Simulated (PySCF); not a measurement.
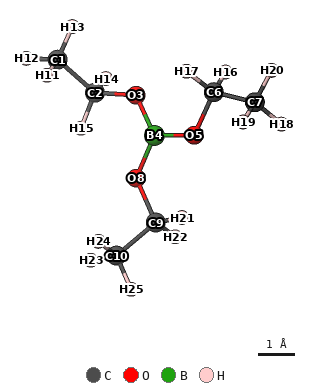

C$_{6}$H$_{15}$BO$_{3}$, before the relaxation. The picture is a ball-and-stick view, seen from a free direction.

The start comes from GFN2-xTB. Its atoms were then displaced at random by about 0.01 Å.

These are results of PBE0-D3(BJ)/def2-SVP geometry optimisation, gas phase (PySCF 2.14.0, density-fitted response routines), not measurements.

```xyz
25

C     3.4860    0.4308    0.1782
C     2.3430    0.3735   -0.8619
O     1.3046   -0.4892   -0.4108
B     0.0492   -0.1148   -0.3517
O    -0.9106   -1.0031    0.1267
C    -0.5363   -2.2792    0.5873
C    -1.7576   -3.0045    1.1147
O    -0.3562    1.1211   -0.7832
C    -1.7230    1.5487   -0.7226
C    -1.8050    2.9490   -0.1560
H     3.0748    0.8592    1.1160
H     4.2689    1.0982   -0.1854
H     3.8372   -0.5256    0.3559
H     2.7170   -0.0340   -1.7922
H     1.9295    1.3602   -1.0553
H    -0.0840   -2.8275   -0.2338
H     0.2269   -2.1756    1.3744
H    -2.5233   -3.0702    0.3342
H    -2.1974   -2.4574    1.9488
H    -1.5240   -3.9939    1.4543
H    -2.3313    0.8457   -0.1543
H    -2.0920    1.5133   -1.7810
H    -1.1807    3.6398   -0.7754
H    -1.4470    2.9616    0.8534
H    -2.8161    3.2861   -0.1810
```

Q: What does the optimiser find from here?

A: The largest move after the best rigid fit is that of H11, 1.35 Å. Largest moves by element: H 1.35 Å, C 0.74 Å, O 0.26 Å, B 0.15 Å. Some distances before and after: C1–H13 1.034 → 1.101 Å, O3–B4 1.311 → 1.362 Å, C1–C2 1.546 → 1.514 Å, B4–O5 1.393 → 1.362 Å. Among the angles between lasting bonds that change: H12–C1–H13 112.3° → 108.3°, O8–C9–H22 105.3° → 108.1°, C2–C1–H11 108.0° → 110.5°. Among other motions, groups turn about C2–O3 by about 45°. The energy falls by 0.314 eV in 29 geometry steps. The run took 8.5 min on 1 thread of AMD EPYC 9R45 96-Core Processor (shared host).

The structure at the end:

```xyz
25

C     2.9828    0.9671    0.0812
C     2.3910    0.0885   -0.9998
O     1.3568   -0.7312   -0.4988
B     0.0837   -0.2619   -0.3838
O    -0.8869   -1.0678    0.1289
C    -0.5898   -2.3777    0.5602
C    -1.8531   -3.0261    1.0726
O    -0.2109    1.0072   -0.7800
C    -1.5062    1.5564   -0.6823
C    -1.4601    2.8653    0.0734
H     2.2299    1.6762    0.4562
H     3.8334    1.5458   -0.3108
H     3.3393    0.3570    0.9249
H     3.1598   -0.5865   -1.4090
H     2.0142    0.7099   -1.8295
H    -0.1611   -2.9598   -0.2743
H     0.1825   -2.3479    1.3488
H    -2.6159   -3.0688    0.2806
H    -2.2697   -2.4529    1.9145
H    -1.6521   -4.0516    1.4167
H    -2.1856    0.8426   -0.1897
H    -1.8869    1.7219   -1.7054
H    -0.7696    3.5713   -0.4124
H    -1.1149    2.7070    1.1066
H    -2.4581    3.3280    0.1105
```

The end point in the same view:

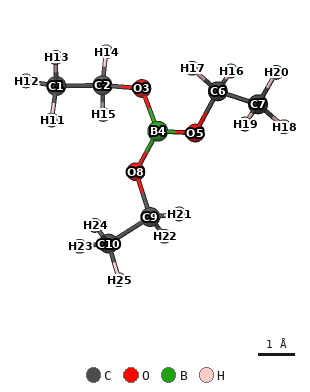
